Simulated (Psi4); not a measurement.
Run report: AlHClO, energy and gradient calculation

The run: energy and gradient calculation of AlHClO, multiplicity 2, SMILES [O][AlH][Cl]. Method and program: HF/aug-cc-pVDZ, UHF (Psi4 1.11).

The geometry comes from this level: PBE0-D4/def2-TZVP.

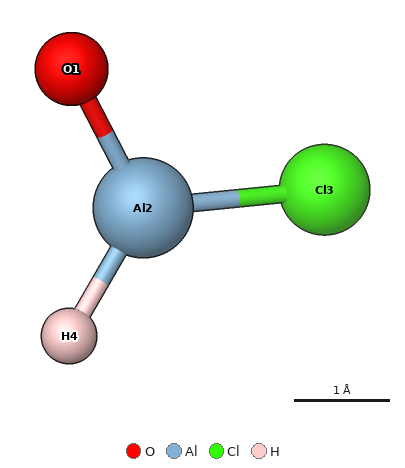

Figure 1. The structure as given in the input (ball-and-stick view, seen at a tilt; atoms are numbered from 1 in the order of the input). Sticks mark near contacts. Bond lengths as drawn: Al–Cl 2.08 Å, Al–H 1.57 Å and Al–O 1.73 Å.

## Input file (input.inp)
```
memory 1600 MB

molecule {
  0 2
  O      0.290600    -1.035900     1.350600
  Al     0.118400     0.049000     0.015600
  Cl    -1.573200    -0.210600    -1.168800
  H      1.219700     1.137300    -0.217800
  symmetry c1
}

set {
  basis aug-cc-pVDZ
  reference uhf
  scf_type df
}

e, wfn = gradient('hf', return_wfn=True)
```

Machine: 1 thread of Intel Xeon (Granite Rapids), 16 GiB of memory available, shared host.

Run as:
```bash
psi4 -n 1 input.inp input.out
```

## Log
```
Psi4 1.11 release

gradient() will perform analytic gradient computation.

   => Loading Basis Set <=

    Name: AUG-CC-PVDZ
    Role: ORBITAL
    Keyword: BASIS

         ---------------------------------------------------------
                                   SCF
                              UHF Reference
                        1 Threads,   1525 MiB Core
         ---------------------------------------------------------

  ==> Geometry <==

    Molecular point group: c1
    Full point group: C1

    Geometry (in Angstrom), charge = 0, multiplicity = 2:

       Center              X                  Y                   Z               Mass
    ------------   -----------------  -----------------  -----------------  -----------------
         O            0.872477095873    -0.764026327642     1.592103476960    15.994914619570
         AL           0.700277095873     0.320873672358     0.257103476960    26.981538530000
         CL          -0.991322904127     0.061273672358    -0.927296523040    34.968852682000
         H            1.801577095873     1.409173672358     0.023703476960     1.007825032230

  Running in c1 symmetry.

  Rotational constants: A =      0.84195  B =      0.13001  C =      0.11262 [cm^-1]
  Rotational constants: A =  25241.04701  B =   3897.57689  C =   3376.23773 [MHz]
  Nuclear repulsion =  118.890581239465817

  Charge       = 0
  Multiplicity = 2
  Electrons    = 39
  Nalpha       = 20
  Nbeta        = 19

  ==> Algorithm <==

  SCF Algorithm Type is DF.
  DIIS enabled.
  MOM disabled.
  Fractional occupation disabled.
  Guess Type is SAD.
  Energy threshold   = 1.00e-08
  Density threshold  = 1.00e-08
  Integral threshold = 1.00e-12

  ==> Primary Basis <==

  Basis Set: AUG-CC-PVDZ
    Blend: AUG-CC-PVDZ
    Number of shells: 36
    Number of basis functions: 86
    Number of Cartesian functions: 92
    Spherical Harmonics?: true
    Max angular momentum: 2

   => Loading Basis Set <=

    Name: (AUG-CC-PVDZ AUX)
    Role: JKFIT
    Keyword: DF_BASIS_SCF

  ==> Integral Setup <==

  DFHelper Memory: AOs need 0.023 GiB; user supplied 1.118 GiB.
  SCF_SUBTYPE=INCORE selected. In-core MEM_DF algorithm will be used.
  Using in-core AOs.

  ==> MemDFJK: Density-Fitted J/K Matrices <==

    J tasked:                   Yes
    K tasked:                   Yes
    wK tasked:                   No
    Memory [MiB]:              1144
    Algorithm:                 Core
    Schwarz Cutoff:           1E-12
    Mask sparsity (%):       0.0000
    Fitting Condition:        1E-10

   => Auxiliary Basis Set <=

  Basis Set: (AUG-CC-PVDZ AUX)
    Blend: AUG-CC-PVDZ-JKFIT
    Number of shells: 120
    Number of basis functions: 374
    Number of Cartesian functions: 436
    Spherical Harmonics?: true
    Max angular momentum: 3

  Minimum eigenvalue in the overlap matrix is 1.0366958583E-03.
  Reciprocal condition number of the overlap matrix is 1.7457014643E-04.
    Using symmetric orthogonalization.

  ==> Pre-Iterations <==

  SCF Guess: Superposition of Atomic Densities via on-the-fly atomic UHF (no occupation information).

   -------------------------
    Irrep   Nso     Nmo
   -------------------------
     A         86      86
   -------------------------
    Total      86      86
   -------------------------

  ==> Iterations <==

                           Total Energy        Delta E     RMS |[F,P]|

   @DF-UHF iter SAD:  -775.79202521032960   -7.75792e+02   0.00000e+00
   @DF-UHF iter   1:  -776.47688066982550   -6.84855e-01   8.45406e-03 DIIS/ADIIS
   @DF-UHF iter   2:  -776.06768473550073    4.09196e-01   1.46850e-02 DIIS/ADIIS
   @DF-UHF iter   3:  -776.85780881607093   -7.90124e-01   2.48371e-03 DIIS/ADIIS
   @DF-UHF iter   4:  -776.91496948094618   -5.71607e-02   1.46437e-03 DIIS/ADIIS
   @DF-UHF iter   5:  -776.94021500165343   -2.52455e-02   3.75003e-04 DIIS/ADIIS
   @DF-UHF iter   6:  -776.94157134374507   -1.35634e-03   3.16689e-04 DIIS/ADIIS
   @DF-UHF iter   7:  -776.94314841344669   -1.57707e-03   2.47395e-04 DIIS/ADIIS
   @DF-UHF iter   8:  -776.94473826534170   -1.58985e-03   1.42744e-04 DIIS/ADIIS
   @DF-UHF iter   9:  -776.94570382293682   -9.65558e-04   1.12464e-04 DIIS/ADIIS
   @DF-UHF iter  10:  -776.94659376367156   -8.89941e-04   6.63638e-05 DIIS
   @DF-UHF iter  11:  -776.94694060755955   -3.46844e-04   4.21925e-05 DIIS
   @DF-UHF iter  12:  -776.94698864220766   -4.80346e-05   1.60436e-05 DIIS
   @DF-UHF iter  13:  -776.94700147265462   -1.28304e-05   7.69376e-06 DIIS
   @DF-UHF iter  14:  -776.94700222895244   -7.56298e-07   2.01180e-06 DIIS
   @DF-UHF iter  15:  -776.94700228426541   -5.53130e-08   1.20299e-06 DIIS
   @DF-UHF iter  16:  -776.94700229578484   -1.15194e-08   3.26032e-07 DIIS
   @DF-UHF iter  17:  -776.94700229784985   -2.06501e-09   1.06107e-07 DIIS
   @DF-UHF iter  18:  -776.94700229803766   -1.87811e-10   4.78382e-08 DIIS
   @DF-UHF iter  19:  -776.94700229806381   -2.61480e-11   2.20265e-08 DIIS
   @DF-UHF iter  20:  -776.94700229807074   -6.93490e-12   8.98410e-09 DIIS
  Energy and wave function converged.

  ==> Post-Iterations <==

   @Spin Contamination Metric:   7.875882362E-03
   @S^2 Expected:                7.500000000E-01
   @S^2 Observed:                7.578758824E-01
   @S   Expected:                5.000000000E-01
   @S   Observed:                5.000000000E-01

    Orbital Energies [Eh]
    ---------------------

    Alpha Occupied:

       1A   -104.834650     2A    -58.545341     3A    -20.625920
       4A    -10.563346     5A     -8.030445     6A     -8.028127
       7A     -8.028069     8A     -4.957163     9A     -3.272446
      10A     -3.271777    11A     -3.270017    12A     -1.346415
      13A     -1.096959    14A     -0.648461    15A     -0.629444
      16A     -0.553588    17A     -0.553010    18A     -0.499924
      19A     -0.484306    20A     -0.471735

    Alpha Virtual:

      21A      0.025246    22A      0.032532    23A      0.036684
      24A      0.037988    25A      0.075666    26A      0.086705
      27A      0.118593    28A      0.131554    29A      0.138554
      30A      0.155698    31A      0.158069    32A      0.161076
      33A      0.162808    34A      0.191425    35A      0.214688
      36A      0.231321    37A      0.275200    38A      0.278670
      39A      0.279931    40A      0.282975    41A      0.313213
      42A      0.360863    43A      0.379971    44A      0.398732
      45A      0.414993    46A      0.429730    47A      0.457800
      48A      0.465258    49A      0.498922    50A      0.499262
      51A      0.508301    52A      0.603867    53A      0.610002
      54A      0.660800    55A      0.681502    56A      0.706827
      57A      0.758439    58A      0.878822    59A      0.907519
      60A      0.939378    61A      1.007360    62A      1.049829
      63A      1.062649    64A      1.133589    65A      1.175978
      66A      1.184373    67A      1.184797    68A      1.237556
      69A      1.424000    70A      1.428085    71A      1.460295
      72A      1.478529    73A      1.483541    74A      1.494486
      75A      1.551171    76A      1.607964    77A      1.821911
      78A      1.886216    79A      1.986761    80A      2.165111
      81A      2.514974    82A      3.537341    83A      3.553351
      84A      3.667432    85A      3.670199    86A      3.704751

    Beta Occupied:

       1A   -104.834531     2A    -58.545747     3A    -20.586775
       4A    -10.563216     5A     -8.030090     6A     -8.028084
       7A     -8.027858     8A     -4.957852     9A     -3.273062
      10A     -3.272339    11A     -3.270743    12A     -1.182332
      13A     -1.095371    14A     -0.605966    15A     -0.532169
      16A     -0.505343    17A     -0.503871    18A     -0.479858
      19A     -0.467767

    Beta Virtual:

      20A      0.025811    21A      0.028502    22A      0.033366
      23A      0.038643    24A      0.059097    25A      0.075962
      26A      0.087217    27A      0.120218    28A      0.136904
      29A      0.144669    30A      0.157687    31A      0.158098
      32A      0.162586    33A      0.164906    34A      0.191889
      35A      0.231938    36A      0.246754    37A      0.280057
      38A      0.282007    39A      0.283101    40A      0.302023
      41A      0.315407    42A      0.360405    43A      0.392804
      44A      0.413537    45A      0.414768    46A      0.432118
      47A      0.462056    48A      0.465503    49A      0.499477
      50A      0.507392    51A      0.511750    52A      0.609403
      53A      0.611109    54A      0.672471    55A      0.684060
      56A      0.716720    57A      0.762119    58A      0.881037
      59A      0.918676    60A      0.944255    61A      1.009570
      62A      1.074662    63A      1.094732    64A      1.140754
      65A      1.186198    66A      1.187494    67A      1.206780
      68A      1.305960    69A      1.424567    70A      1.429131
      71A      1.462146    72A      1.485562    73A      1.496462
      74A      1.506356    75A      1.576129    76A      1.683812
      77A      1.844979    78A      1.887169    79A      1.995007
      80A      2.167299    81A      2.554058    82A      3.634750
      83A      3.655014    84A      3.686854    85A      3.740679
      86A      3.762401

    Final Occupation by Irrep:
              A
    DOCC [    19 ]
    SOCC [     1 ]
    NA   [    20 ]
    NB   [    19 ]

  @DF-UHF Final Energy:  -776.94700229807074

   => Energetics <=

    Nuclear Repulsion Energy =            118.8905812394658170
    One-Electron Energy =               -1313.2010490413522348
    Two-Electron Energy =                 417.3634655038157462
    Total Energy =                       -776.9470022980707427

  UHF NO Occupations:
  HONO-2 :   18  A 1.9986196
  HONO-1 :   19  A 1.9982047
  HONO-0 :   20  A 1.0000000
  LUNO+0 :   21  A 0.0017953
  LUNO+1 :   22  A 0.0013804
  LUNO+2 :   23  A 0.0006496
  LUNO+3 :   24  A 0.0001104

Computation Completed

Properties will be evaluated at   0.000000,   0.000000,   0.000000 [a0]

Properties computed using the SCF density matrix

 Multipole Moments:

 ------------------------------------------------------------------------------------
     Multipole            Electronic (a.u.)      Nuclear  (a.u.)        Total (a.u.)
 ------------------------------------------------------------------------------------

 L = 1.  Multiply by 2.5417464519 to convert [e a0] to [Debye]
 Dipole X            :         -1.6318615            1.9511550            0.3192934
 Dipole Y            :         -0.4928222            0.9637097            0.4708876
 Dipole Z            :         -0.8778316            0.6403065           -0.2375251
 Magnitude           :                                                    0.6165238

 ------------------------------------------------------------------------------------

	total time  =          1 seconds =       0.02 minutes

         ------------------------------------------------------------
                                   SCF GRAD
         ------------------------------------------------------------

  ==> Geometry <==

    Molecular point group: c1
    Full point group: C1

    Geometry (in Angstrom), charge = 0, multiplicity = 2:

       Center              X                  Y                   Z               Mass
    ------------   -----------------  -----------------  -----------------  -----------------
         O            0.872477095873    -0.764026327642     1.592103476960    15.994914619570
         AL           0.700277095873     0.320873672358     0.257103476960    26.981538530000
         CL          -0.991322904127     0.061273672358    -0.927296523040    34.968852682000
         H            1.801577095873     1.409173672358     0.023703476960     1.007825032230

  Nuclear repulsion =  118.890581239465817

  ==> Basis Set <==

  Basis Set: AUG-CC-PVDZ
    Blend: AUG-CC-PVDZ
    Number of shells: 36
    Number of basis functions: 86
    Number of Cartesian functions: 92
    Spherical Harmonics?: true
    Max angular momentum: 2

  ==> DFJKGrad: Density-Fitted SCF Gradients <==

    Gradient:                    1
    J tasked:                  Yes
    K tasked:                  Yes
    wK tasked:                  No
    Integrals threads:           1
    Memory [MiB]:             1144
    Schwarz Cutoff:          1E-12
    Fitting Condition:       1E-10

   => Auxiliary Basis Set <=

  Basis Set: (AUG-CC-PVDZ AUX)
    Blend: AUG-CC-PVDZ-JKFIT
    Number of shells: 120
    Number of basis functions: 374
    Number of Cartesian functions: 436
    Spherical Harmonics?: true
    Max angular momentum: 3

  -Total Gradient:
     Atom            X                  Y                   Z
    ------   -----------------  -----------------  -----------------
       1       -0.000537437594     0.005898416637    -0.006911029596
       2       -0.010970714849    -0.008291367962    -0.000463780660
       3        0.009958682882     0.001420390217     0.007091576397
       4        0.001549469561     0.000972561108     0.000283233863

	total time  =          1 seconds =       0.02 minutes

    Psi4 run time: 0:00:01.37
```

## Summary

| quantity | value |
| --- | --- |
| outcome | converged |
| total energy | −776.947002 hartree |
| basis functions | 86 |
| largest force | 0.708 eV/Å |
| ⟨S²⟩ | 0.758 |
| dipole moment | 1.57 D |
| wall time | 2 s |
| peak memory | 0.29 GiB |
